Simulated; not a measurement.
## Geometry relaxation, with input and output: LaIr2Si2 (part 1 of 2)

LaIr2Si2 (I4/mmm, 5 atoms in the cell), computed with DFT PBEsol, scalar-relativistic, plane waves, PAW, no spin polarisation.

Figures and captions count atoms from 1; the log counts them from 0 in places.

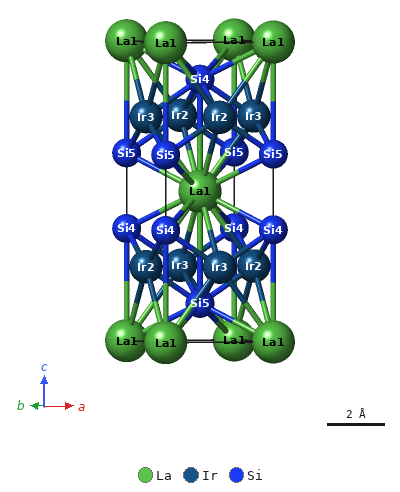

Figure 1. The structure as given in the input (ball-and-stick view of the cell 2 times as large as that of the calculation, set on its symmetry axes, seen at an oblique angle; atoms are numbered from 1 in the order of the input).

**The input**
```yaml
crystal:
  lattice:
    - [-2.0164159684, 2.0164159684, 5.2806140955]
    - [2.0164159684, -2.0164159684, 5.2806140955]
    - [2.0164159684, 2.0164159684, -5.2806140955]
  atoms:
    - { symbol: La, position: [0.0, 0.0, 0.0] }
    - { symbol: Ir, position: [0.75, 0.25, 0.5] }
    - { symbol: Ir, position: [0.25, 0.75, 0.5] }
    - { symbol: Si, position: [0.374, 0.374, 0.0] }
    - { symbol: Si, position: [0.626, 0.626, 0.0] }
basis:
  ecutwfc: 420
  ecutrho_ratio: 4
kpoints:
  mp_grid: { grid: [10, 10, 10] }
hamiltonian:
  xc: pbesol
scf:
  occupations: { method: gaussian, width: 0.05 }
output:
  forces: true
  stress: true
  eigenvalues: true
relax:
  f_tol: 0.02
  max_steps: 40
  cell: { stress_tol: 0.2, fix: [volume] }
```

Run as:
```bash
dft run input.yaml --threads 8 --pin off --max-ram 15360MiB --backend cpu --events-out ev --progress --plain --runs-dir out
```

**The program's output**
```
basis.fft_grid_basis auto: the FFT boxes are laid along the combinations [[1, 0, 1], [0, 1, 1], [0, 0, 1]] of the cell's own vectors, 4.033, 4.033 and 6.001 Å long. The dense box has 27×27×45 points. Along the cell's own vectors, as sized, it would have 45×45×45, 2.78 times as many. Of the 16 symmetry operations that the crystal satisfies within crystal.symmetry.tolerance (time reversal apart; of a slab, those that keep its plane) the dense box along the cell's own vectors carries 16, and the one as laid loses 12 of those. basis.fft_grid_basis: typed keeps the cell's own vectors: state it where this run's energies or levels are differenced outside the engine with another run's, or held beside a run that keeps those vectors.
Engine: dft, aarch64-unknown-linux-gnu
Pseudopotentials: kind: paw
Pseudopotential: La, paw, valence charge 11, recommended cutoff 420 eV (normal), La.paw
Pseudopotential: Ir, paw, valence charge 17, recommended cutoff 420 eV (normal), Ir.paw
Pseudopotential: Si, paw, valence charge 4, recommended cutoff 420 eV (normal), Si.paw
Functional definition: PBEsol
  exchange = pbesol_x
  correlation = pbesol_c
Crystal: 5 atoms, lattice volume = 85.882 Å³
Basis set: ecut = 420 eV, 1685 PW (Γ), FFT grids on a1+a3, a2+a3, a3, exchange–correlation on 54×54×90 points (8 copies of the dense FFT grid, shifted against one another)
Bands: 32, of which v1, the nominal top of the filled ones, is band 27 counted from 1 (26 counted from 0)
Symmetry: 16 space group operations
Space group: I4/mmm (ITA 139), of the structure as read, at distance tolerance 4.4e-5 Å
k-points: 102 of 1000
Non-local potential: La, projectors of the file, l = 0: 3, l = 1: 2, l = 2: 2, l = 3: 3
Non-local potential: Ir, projectors of the file, l = 0: 3, l = 1: 2, l = 2: 2, l = 3: 1
Non-local potential: Si, projectors of the file, l = 0: 2, l = 1: 2, l = 2: 2
PAW form: soft (Blöchl's): semilocal exchange-correlation on the pseudo side does not see the compensation charge
PAW frozen core: La, regenerated for the run's functional, and the local potential with it (the file was generated under x = pbe(κ = 0.804, μ = 0.2195149727645171), c = pbe(β = 0.06672455060314922))
PAW frozen core: Ir, regenerated for the run's functional, and the local potential with it (the file was generated under x = pbe(κ = 0.804, μ = 0.2195149727645171), c = pbe(β = 0.06672455060314922))
PAW frozen core: Si, regenerated for the run's functional, and the local potential with it (the file was generated under x = pbe(κ = 0.804, μ = 0.2195149727645171), c = pbe(β = 0.06672455060314922))
PAW one-centre angular grid: La, 590 points (default); XC on 64 Gauss nodes
PAW one-centre angular grid: Ir, 590 points (default); XC on 64 Gauss nodes
PAW one-centre angular grid: Si, 110 points (default); XC on 64 Gauss nodes
Initial density: superposition of atomic densities (neutral atoms: chi_scale 0, normalization atom), corrected by the library's trained network
Initial wavefunctions: pseudopotential atomic-orbital guess
Functional: x = pbesol(κ = 0.804, μ = 0.12345679012345678), c = pbesol(β = 0.046)
SCF iter   1: F=—  HF=-31007.609010 eV  |F-HF|=—  |Δ(HF+E_count)|=         —  Δρ=3.54e-3  dr2=1.59e-2  ethr=1.77e-3  ⟨swp⟩=5.9  Hψ=12726  notcnv=0
preconditioner: auto → Kerker (q_TF=auto, 2.517 Å⁻¹)  [metal: Δε(μ)=0.017 eV  Ē_g=7.996 eV  σ=0.050 eV  W_gap=0.19  n_scr=32 (ndim 8)  ℏωp=23.7 eV  f_vac=0.000  D(μ)=2.73/eV (n_scr^D=24)]
SCF iter   2: F=—  HF=-31007.607092 eV  |F-HF|=—  |Δ(HF+E_count)|=   1.92e-3  Δρ=2.03e-3  dr2=4.20e-3  ethr=3.01e-5  ⟨swp⟩=2.1  Hψ=6521  notcnv=0  defer=3
SCF iter   3: F=—  HF=-31007.606218 eV  |F-HF|=—  |Δ(HF+E_count)|=   8.74e-4  Δρ=6.53e-4  dr2=8.02e-4  ethr=7.92e-6  ⟨swp⟩=2.0  Hψ=5158  notcnv=0  defer=8
SCF iter   4: F=—  HF=-31007.606055 eV  |F-HF|=—  |Δ(HF+E_count)|=   1.63e-4  Δρ=1.59e-4  dr2=1.59e-5  ethr=1.51e-6  ⟨swp⟩=2.0  Hψ=4685  notcnv=0  defer=6
SCF iter   5: F=—  HF=-31007.606038 eV  |F-HF|=—  |Δ(HF+E_count)|=   1.71e-5  Δρ=3.92e-5  dr2=2.03e-6  ethr=2.99e-8  ⟨swp⟩=2.0  Hψ=5541  notcnv=0  defer=4
SCF iter   6: F=-31007.606037 eV  HF=-31007.606037 eV  |F-HF|=1.09e-8  |Δ(HF+E_count)|=   1.86e-7  Δρ=6.42e-6  dr2=3.87e-8  ethr=1.89e-10  ⟨swp⟩=9.3  Hψ=16335  notcnv=0
SCF 1 converged in 6 iterations: F = -31007.606037 eV  dr2 = 3.87e-8
  greatest PAW one-centre occupation: 1.000 electrons in one spin orbital (limit 2), on the Ir atom at site 2 (counted from 0), in its partial waves of l = 0
relax step   1: F+E_penalty+E_count = -31007.60603744 eV  Δ(F+E_penalty+E_count) = +0.000e0 eV  max|allowed force component| = 4.260e-1 eV/Å  Δτ_max = 0.0000 Å  P = +1.218 GPa  Ω = 85.882 Å³  fix = [volume]  reactions: volume +1.218 GPa  (6 SCF iters, dr2 threshold 1.00e-7 eV, accepted)
Basis set: ecut = 420 eV, 1677 PW (Γ), FFT grids on a1+a3, a2+a3, a3, exchange–correlation on 54×54×90 points (8 copies of the dense FFT grid, shifted against one another)
Initial density: handed on by an earlier stage of this run
Initial wavefunctions: those handed on with the density
iter 1 solved again at ethr=2.85e-5 eV; its pass at ethr=3.10e-3 eV (dr2=1.51e-2 eV) is discarded
SCF iter   1: F=—  HF=-31007.649317 eV  |F-HF|=—  |Δ(HF+E_count)|=         —  Δρ=5.30e-3  dr2=1.60e-2  ethr=2.85e-5  ⟨swp⟩=2.2  Hψ=24470  notcnv=0
preconditioner: auto → Kerker (q_TF=auto, 2.517 Å⁻¹)  [metal: Δε(μ)=0.018 eV  Ē_g=8.096 eV  σ=0.050 eV  W_gap=0.20  n_scr=32 (ndim 8)  ℏωp=23.7 eV  f_vac=0.000  D(μ)=2.63/eV (n_scr^D=14)]
SCF iter   2: F=—  HF=-31007.645354 eV  |F-HF|=—  |Δ(HF+E_count)|=   3.96e-3  Δρ=2.83e-3  dr2=5.58e-3  ethr=2.85e-5  ⟨swp⟩=1.7  Hψ=3362  notcnv=0
SCF iter   3: F=—  HF=-31007.643496 eV  |F-HF|=—  |Δ(HF+E_count)|=   1.86e-3  Δρ=4.21e-4  dr2=9.69e-5  ethr=1.05e-5  ⟨swp⟩=2.5  Hψ=5608  notcnv=0
SCF iter   4: F=—  HF=-31007.643444 eV  |F-HF|=—  |Δ(HF+E_count)|=   5.15e-5  Δρ=1.16e-4  dr2=9.76e-6  ethr=1.83e-7  ⟨swp⟩=2.0  Hψ=5666  notcnv=0
iter 5 did not close the SCF: its close was put off for the readings that it lacked (scf_convergence_deferred on its scf_iter line)
SCF iter   5: F=-31007.643441 eV  HF=-31007.643441 eV  |F-HF|=6.37e-10  |Δ(HF+E_count)|=   3.28e-6  Δρ=1.69e-5  dr2=1.53e-7  ethr=1.84e-8  ⟨swp⟩=2.1  Hψ=5877  notcnv=0
SCF iter   6: F=-31007.643441 eV  HF=-31007.643441 eV  |F-HF|=1.37e-9  |Δ(HF+E_count)|=   8.28e-9  Δρ=2.39e-6  dr2=4.46e-9  ethr=2.89e-10  ⟨swp⟩=6.0  Hψ=17486  notcnv=0
SCF 2 converged in 6 iterations: F = -31007.643441 eV  dr2 = 4.46e-9
relax step   2: F+E_penalty+E_count = -31007.64344102 eV  Δ(F+E_penalty+E_count) = -3.740e-2 eV  max|allowed force component| = 6.171e-1 eV/Å  Δτ_max = 0.0327 Å  P = +1.120 GPa  Ω = 85.882 Å³  energy of the carried Pulay correction = +8.968e-16 eV  fix = [volume]  reactions: volume +1.120 GPa  (6 SCF iters, dr2 threshold 5.00e-7 eV, accepted)
iter 1 solved again at ethr=5.89e-6 eV; its pass at ethr=3.10e-3 eV (dr2=3.12e-3 eV) is discarded
SCF iter   1: F=—  HF=-31007.685247 eV  |F-HF|=—  |Δ(HF+E_count)|=         —  Δρ=2.36e-3  dr2=3.40e-3  ethr=5.89e-6  ⟨swp⟩=2.6  Hψ=22733  notcnv=0
preconditioner: auto → Kerker (q_TF=auto, 2.517 Å⁻¹)  [metal: Δε(μ)=0.012 eV  Ē_g=8.072 eV  σ=0.050 eV  W_gap=0.13  n_scr=32 (ndim 8)  ℏωp=23.7 eV  f_vac=0.000  D(μ)=2.51/eV (n_scr^D=14)]
SCF iter   2: F=—  HF=-31007.684431 eV  |F-HF|=—  |Δ(HF+E_count)|=   8.16e-4  Δρ=1.24e-3  dr2=1.14e-3  ethr=5.89e-6  ⟨swp⟩=1.0  Hψ=3266  notcnv=0
SCF iter   3: F=—  HF=-31007.684036 eV  |F-HF|=—  |Δ(HF+E_count)|=   3.95e-4  Δρ=1.69e-4  dr2=3.36e-5  ethr=2.15e-6  ⟨swp⟩=2.1  Hψ=4984  notcnv=0
SCF iter   4: F=—  HF=-31007.684012 eV  |F-HF|=—  |Δ(HF+E_count)|=   2.42e-5  Δρ=3.45e-5  dr2=1.40e-6  ethr=6.34e-8  ⟨swp⟩=2.0  Hψ=5898  notcnv=0
iter 5 did not close the SCF: its close was put off for the readings that it lacked (scf_convergence_deferred on its scf_iter line)
SCF iter   5: F=-31007.684011 eV  HF=-31007.684011 eV  |F-HF|=9.59e-8  |Δ(HF+E_count)|=   4.00e-7  Δρ=9.18e-6  dr2=1.41e-7  ethr=2.65e-9  ⟨swp⟩=2.2  Hψ=5340  notcnv=0
SCF iter   6: F=-31007.684011 eV  HF=-31007.684011 eV  |F-HF|=2.75e-9  |Δ(HF+E_count)|=   2.88e-8  Δρ=2.04e-6  dr2=5.21e-9  ethr=2.65e-10  ⟨swp⟩=4.5  Hψ=14662  notcnv=0
SCF 3 converged in 6 iterations: F = -31007.684011 eV  dr2 = 5.21e-9
relax step   3: F+E_penalty+E_count = -31007.68401111 eV  Δ(F+E_penalty+E_count) = -4.057e-2 eV  max|allowed force component| = 8.622e-2 eV/Å  Δτ_max = 0.0197 Å  P = +0.828 GPa  Ω = 85.882 Å³  energy of the carried Pulay correction = +1.319e-17 eV  fix = [volume]  reactions: volume +0.828 GPa  (6 SCF iters, dr2 threshold 5.00e-7 eV, accepted)
iter 1 solved again at ethr=1.24e-7 eV; its pass at ethr=3.10e-3 eV (dr2=6.55e-5 eV) is discarded
SCF iter   1: F=—  HF=-31007.684653 eV  |F-HF|=—  |Δ(HF+E_count)|=         —  Δρ=1.96e-4  dr2=5.49e-5  ethr=1.24e-7  ⟨swp⟩=3.0  Hψ=19093  notcnv=0
preconditioner: auto → Kerker (q_TF=auto, 2.517 Å⁻¹)  [metal: Δε(μ)=0.009 eV  Ē_g=8.059 eV  σ=0.050 eV  W_gap=0.10  n_scr=32 (ndim 8)  ℏωp=23.7 eV  f_vac=0.000  D(μ)=2.51/eV (n_scr^D=14)]
SCF iter   2: F=—  HF=-31007.684632 eV  |F-HF|=—  |Δ(HF+E_count)|=   2.11e-5  Δρ=1.16e-4  dr2=1.96e-5  ethr=1.04e-7  ⟨swp⟩=1.0  Hψ=3267  notcnv=0
iter 3 did not close the SCF: its close was put off for the readings that it lacked (scf_convergence_deferred on its scf_iter line)
SCF iter   3: F=-31007.684626 eV  HF=-31007.684626 eV  |F-HF|=2.93e-7  |Δ(HF+E_count)|=   5.49e-6  Δρ=1.40e-5  dr2=3.94e-7  ethr=3.70e-8  ⟨swp⟩=2.0  Hψ=4959  notcnv=0
iter 4 did not close the SCF: its close was put off for the readings that it lacked (scf_convergence_deferred on its scf_iter line)
SCF iter   4: F=-31007.684626 eV  HF=-31007.684626 eV  |F-HF|=5.05e-9  |Δ(HF+E_count)|=   1.55e-7  Δρ=4.63e-6  dr2=1.54e-8  ethr=7.43e-10  ⟨swp⟩=2.0  Hψ=5842  notcnv=0
iter 5 did not close the SCF: its close was put off for the readings that it lacked (scf_convergence_deferred on its scf_iter line)
SCF iter   5: F=-31007.684626 eV  HF=-31007.684626 eV  |F-HF|=2.66e-10  |Δ(HF+E_count)|=   1.68e-9  Δρ=6.64e-7  dr2=5.17e-10  ethr=2.91e-11  ⟨swp⟩=2.2  Hψ=5471  notcnv=0
SCF iter   6: F=-31007.684626 eV  HF=-31007.684626 eV  |F-HF|=0.00e0  |Δ(HF+E_count)|=  5.46e-11  Δρ=1.06e-7  dr2=1.26e-11  ethr=1.00e-12  ⟨swp⟩=1.8  Hψ=9698  notcnv=0
SCF 4 converged in 6 iterations: F = -31007.684626 eV  dr2 = 1.26e-11
relax step   4: F+E_penalty+E_count = -31007.68462630 eV  Δ(F+E_penalty+E_count) = -6.152e-4 eV  max|allowed force component| = 4.286e-2 eV/Å  Δτ_max = 0.0033 Å  P = +0.667 GPa  Ω = 85.882 Å³  energy of the carried Pulay correction = +3.297e-17 eV  fix = [volume]  reactions: volume +0.667 GPa  (6 SCF iters, dr2 threshold 4.65e-7 eV, accepted)
iter 1 solved again at ethr=9.22e-8 eV; its pass at ethr=3.10e-3 eV (dr2=4.88e-5 eV) is discarded
SCF iter   1: F=—  HF=-31007.684817 eV  |F-HF|=—  |Δ(HF+E_count)|=         —  Δρ=1.73e-4  dr2=4.11e-5  ethr=9.22e-8  ⟨swp⟩=2.7  Hψ=18710  notcnv=0
preconditioner: auto → Kerker (q_TF=auto, 2.517 Å⁻¹)  [metal: Δε(μ)=0.007 eV  Ē_g=8.056 eV  σ=0.050 eV  W_gap=0.07  n_scr=32 (ndim 8)  ℏωp=23.7 eV  f_vac=0.000  D(μ)=2.52/eV (n_scr^D=14)]
SCF iter   2: F=—  HF=-31007.684800 eV  |F-HF|=—  |Δ(HF+E_count)|=   1.68e-5  Δρ=1.01e-4  dr2=1.42e-5  ethr=7.75e-8  ⟨swp⟩=1.0  Hψ=3266  notcnv=0
SCF iter   3: F=—  HF=-31007.684796 eV  |F-HF|=—  |Δ(HF+E_count)|=   4.10e-6  Δρ=1.42e-5  dr2=4.60e-7  ethr=2.69e-8  ⟨swp⟩=2.0  Hψ=5037  notcnv=0
iter 4 did not close the SCF: its close was put off for the readings that it lacked (scf_convergence_deferred on its scf_iter line)
SCF iter   4: F=-31007.684796 eV  HF=-31007.684796 eV  |F-HF|=6.93e-9  |Δ(HF+E_count)|=   1.60e-7  Δρ=4.70e-6  dr2=1.73e-8  ethr=8.69e-10  ⟨swp⟩=2.0  Hψ=5836  notcnv=0
iter 5 did not close the SCF: its close was put off for the readings that it lacked (scf_convergence_deferred on its scf_iter line)
SCF iter   5: F=-31007.684796 eV  HF=-31007.684796 eV  |F-HF|=2.44e-10  |Δ(HF+E_count)|=   2.10e-9  Δρ=7.23e-7  dr2=5.39e-10  ethr=3.26e-11  ⟨swp⟩=2.0  Hψ=5136  notcnv=0
SCF iter   6: F=-31007.684796 eV  HF=-31007.684796 eV  |F-HF|=1.46e-11  |Δ(HF+E_count)|=  8.37e-11  Δρ=1.20e-7  dr2=2.39e-11  ethr=1.02e-12  ⟨swp⟩=2.0  Hψ=9992  notcnv=0
SCF 5 converged in 6 iterations: F = -31007.684796 eV  dr2 = 2.39e-11
relax step   5: F+E_penalty+E_count = -31007.68479555 eV  Δ(F+E_penalty+E_count) = -1.692e-4 eV  max|allowed force component| = 7.386e-4 eV/Å  Δτ_max = 0.0031 Å  P = +0.524 GPa  Ω = 85.882 Å³  energy of the carried Pulay correction = +3.957e-17 eV  fix = [volume]  reactions: volume +0.524 GPa  (6 SCF iters, dr2 threshold 1.15e-7 eV, accepted)
Basis set: ecut = 420 eV, 1677 PW (Γ), FFT grids on a1+a3, a2+a3, a3, exchange–correlation on 60×60×80 points (8 copies of the dense FFT grid, shifted against one another)
Initial wavefunctions: pseudopotential atomic-orbital guess (no wavefunctions were taken with the density)
iter 1 solved again at ethr=2.26e-7 eV; its pass at ethr=3.10e-3 eV (dr2=1.20e-4 eV) is discarded
SCF iter   1: F=—  HF=-31007.684876 eV  |F-HF|=—  |Δ(HF+E_count)|=         —  Δρ=1.26e-4  dr2=5.63e-7  ethr=2.26e-7  ⟨swp⟩=3.9  Hψ=22756  notcnv=0
preconditioner: auto → Kerker (q_TF=auto, 2.517 Å⁻¹)  [metal: Δε(μ)=0.007 eV  Ē_g=8.057 eV  σ=0.050 eV  W_gap=0.08  n_scr=32 (ndim 8)  ℏωp=23.7 eV  f_vac=0.000  D(μ)=2.52/eV (n_scr^D=14)]
SCF iter   2: F=—  HF=-31007.684875 eV  |F-HF|=—  |Δ(HF+E_count)|=   7.99e-7  Δρ=6.40e-5  dr2=1.37e-7  ethr=1.06e-9  ⟨swp⟩=2.5  Hψ=5077  notcnv=0
SCF iter   3: F=—  HF=-31007.684876 eV  |F-HF|=—  |Δ(HF+E_count)|=   1.17e-6  Δρ=2.02e-6  dr2=1.08e-9  ethr=2.58e-10  ⟨swp⟩=2.5  Hψ=5795  notcnv=0
iter 4 did not close the SCF: its close was put off for the readings that it lacked (scf_convergence_deferred on its scf_iter line)
SCF iter   4: F=-31007.684876 eV  HF=-31007.684876 eV  |F-HF|=1.82e-11  |Δ(HF+E_count)|=  6.04e-10  Δρ=2.04e-7  dr2=3.25e-11  ethr=2.04e-12  ⟨swp⟩=2.0  Hψ=5971  notcnv=0
iter 5 did not close the SCF: its close was put off for the readings that it lacked (scf_convergence_deferred on its scf_iter line)
SCF iter   5: F=-31007.684876 eV  HF=-31007.684876 eV  |F-HF|=7.28e-12  |Δ(HF+E_count)|=  2.55e-11  Δρ=6.21e-8  dr2=9.34e-12  ethr=1.00e-12  ⟨swp⟩=1.0  Hψ=3264  notcnv=0
iter 6 did not close the SCF: its close was put off for the readings that it lacked (scf_convergence_deferred on its scf_iter line)
SCF iter   6: F=-31007.684876 eV  HF=-31007.684876 eV  |F-HF|=3.64e-12  |Δ(HF+E_count)|=  3.64e-12  Δρ=1.62e-8  dr2=5.57e-13  ethr=1.00e-12  ⟨swp⟩=1.0  Hψ=3264  notcnv=0
iter 7 did not close the SCF: its close was put off for the readings that it lacked (scf_convergence_deferred on its scf_iter line)
SCF iter   7: F=-31007.684876 eV  HF=-31007.684876 eV  |F-HF|=7.28e-12  |Δ(HF+E_count)|=  1.09e-11  Δρ=4.21e-9  dr2=1.71e-14  ethr=1.00e-12  ⟨swp⟩=1.0  Hψ=3264  notcnv=0
SCF iter   8: F=-31007.684876 eV  HF=-31007.684876 eV  |F-HF|=7.28e-12  |Δ(HF+E_count)|=  3.64e-12  Δρ=1.16e-9  dr2=1.80e-15  ethr=1.00e-12  ⟨swp⟩=2.5  Hψ=7870  notcnv=0
SCF 6 converged in 8 iterations: F = -31007.684876 eV  dr2 = 1.80e-15
relax step   6: F+E_penalty+E_count = -31007.68487591 eV  Δ(F+E_penalty+E_count) = -8.036e-5 eV  max|allowed force component| = 8.621e-4 eV/Å  Δτ_max = 0.0000 Å  P = +0.526 GPa  Ω = 85.882 Å³  fix = [volume]  reactions: volume +0.526 GPa  stress off target by 5.92e-4 GPa on what of the cell is left free  SCF on the basis re-selected at this cell (its energy is not comparable with the rows above)  (8 SCF iters)
```

Run time: the PBEsol fixed-volume relaxation behind this (5 atoms in its input) took 13 s on 8 threads of Arm Neoverse V2, with a peak memory of 0.67 GiB. The host was shared with other jobs. The program was a development build.
